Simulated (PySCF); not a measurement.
Run report: C$_{3}$H$_{5}$F$_{3}$Ge, NMR shielding calculation

C$_{3}$H$_{5}$F$_{3}$Ge, computed with GIAO PBE0/pcSseg-1 NMR shielding, non-relativistic, gas phase (PySCF 2.14.0).

The geometry comes from this level: GFN2-xTB. It belongs to a series of runs on one base structure; here: PBE0/pcSseg-1; grid level 3. Figures and captions count atoms from 1; the log counts them from 0 in places.

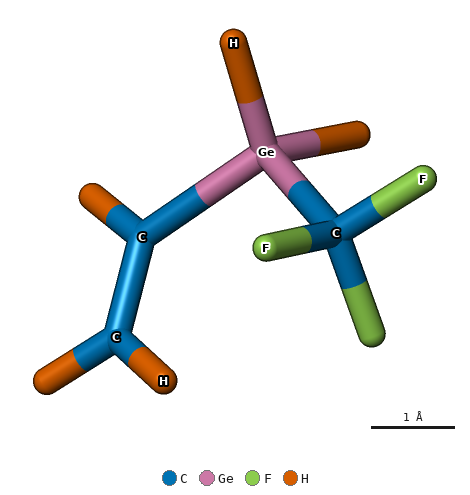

The structure as given in the input (stick view, seen at a tilt). Sticks mark near contacts.

The input:
```
{"job": {"kind": "nmr", "xc": "PBE0", "basis": "pcSseg-1", "pop": true, "grid": 3}, "charge": 0, "multiplicity": 1}
C      1.799598    -0.690470     0.470740
C      1.418549     0.541469     0.167710
Ge    -0.421258     1.070268    -0.200413
C     -1.586579    -0.559942    -0.259578
F     -2.875436    -0.248725    -0.485332
F     -1.226747    -1.416999    -1.233557
F     -1.563207    -1.263958     0.888084
H      2.832512    -0.936457     0.663747
H      1.100060    -1.508984     0.539999
H      2.156647     1.331379     0.111326
H     -1.034313     1.952398     0.848533
H     -0.598628     1.729334    -1.537285
```

The first line tells a small driver script what to run in PySCF; the rest is the geometry in Å.

Run as:
```bash
OMP_NUM_THREADS=1 python <driver script> task.json out
```

What the program printed:
```
coarse grid: 51216 points
cycle   1  E = -2492.7230229421  dE =  1.938e-01  |g| = 1.191e+00  |ddm| = 3.188e+00
cycle   2  E = -2492.5620589520  dE =  1.610e-01  |g| = 1.546e+00  |ddm| = 1.270e+00
cycle   3  E = -2492.8851657807  dE = -3.231e-01  |g| = 1.467e-01  |ddm| = 8.082e-01
cycle   4  E = -2492.8878677691  dE = -2.702e-03  |g| = 6.021e-02  |ddm| = 8.688e-02
cycle   5  E = -2492.8882482725  dE = -3.805e-04  |g| = 6.066e-03  |ddm| = 3.198e-02
cycle   6  E = -2492.8882549699  dE = -6.697e-06  |g| = 1.618e-03  |ddm| = 6.697e-03
final grid: 154824 points
cycle   7  E = -2492.8882644244  dE =  7.491e-07  |g| = 2.386e-03  |ddm| = 3.298e-03
cycle   8  E = -2492.8882617090  dE =  2.715e-06  |g| = 4.056e-03  |ddm| = 4.666e-03
cycle   9  E = -2492.8882658415  dE = -4.132e-06  |g| = 2.686e-04  |ddm| = 2.934e-03
cycle  10  E = -2492.8882658588  dE = -1.732e-08  |g| = 5.308e-05  |ddm| = 2.385e-04
cycle  11  E = -2492.8882658592  dE = -3.656e-10  |g| = 6.411e-06  |ddm| = 2.940e-05
```

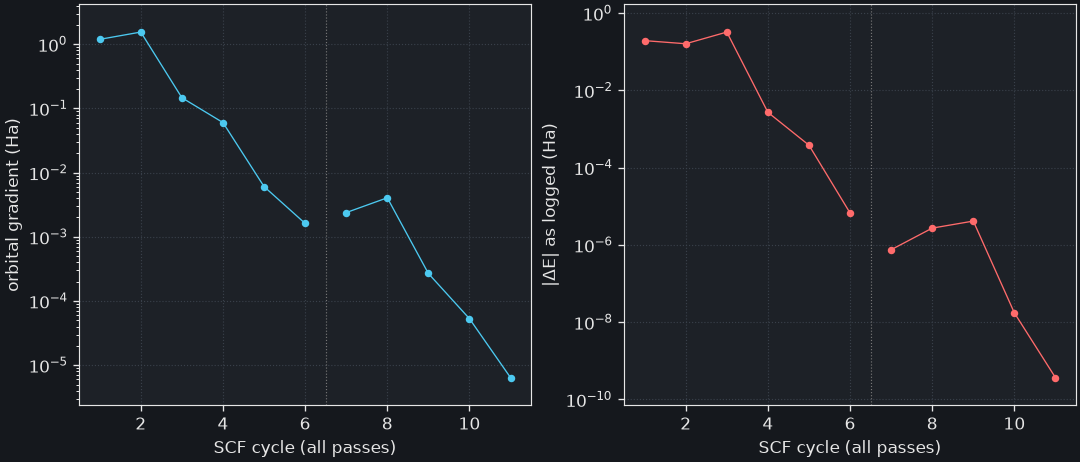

Convergence of the self-consistent field: orbital gradient and size of the energy change against the SCF cycle. The dotted line marks the change from a coarse to the final integration grid. The first 6 cycles use a coarse grid, the final grid takes over at cycle 7, and the field converges after 11 cycles in all.

```
converged SCF energy = -2492.8882658592

GIAO shielding tensors (ppm)
atom      isotropic    diamagn.    paramagn.     s11        s22        s33       span
  0 C       40.598     255.311    -214.713    -85.275     40.903    166.166    251.441
  1 C       53.975     259.494    -205.519    -58.053     50.658    169.320    227.373
  2 Ge    1496.854    2754.184   -1257.330   1423.909   1486.213   1580.439    156.530
  3 C       46.173     246.996    -200.823     40.831     41.990     55.698     14.866
  4 F      234.699     472.232    -237.533    139.562    237.054    327.480    187.917
  5 F      237.092     475.953    -238.861    138.310    246.719    326.246    187.936
  6 F      236.754     476.181    -239.427    136.344    247.871    326.046    189.702
  7 H       24.981      28.700      -3.719     22.093     24.203     28.648      6.555
  8 H       25.093      32.714      -7.620     22.130     23.121     30.029      7.899
  9 H       25.442      30.352      -4.909     23.578     24.939     27.810      4.232
 10 H       27.215      28.103      -0.888     20.908     22.351     38.387     17.479
 11 H       27.276      28.134      -0.858     20.927     22.458     38.442     17.514
```

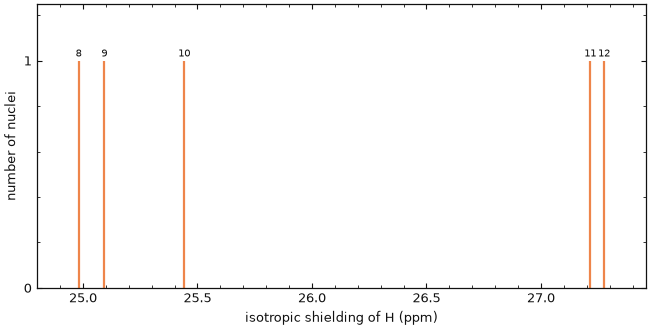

Isotropic shieldings of the hydrogen nuclei in this fixed geometry, labelled by atom number; shielding grows to the right, so chemical shift grows to the left. The least shielded is H8 (25.0 ppm), the most shielded H12 (27.3 ppm).

Key numbers:

| quantity | value |
| --- | --- |
| outcome | converged |
| total energy | −2492.888266 hartree |
| HOMO | −8.38 eV |
| LUMO | −0.63 eV |
| dipole moment | 2.58 D |
| isotropic shielding, C | 40.6 to 54.0 ppm |
| isotropic shielding, Ge | 1496.9 ppm |
| isotropic shielding, F | 234.7 to 237.1 ppm |
| isotropic shielding, H | 25.0 to 27.3 ppm |
| hardware | 1 CPU thread, shared host |
| wall time | 22 s |
| peak memory | 0.85 GiB |

Notes:

Settings chosen away from the usual ones: PBE0/pcSseg-1; grid level 3. Spin–orbit coupling is left out, which matters for the heavy atoms.

Hardware used: one thread of Arm Neoverse V1. The machine was shared with other jobs.
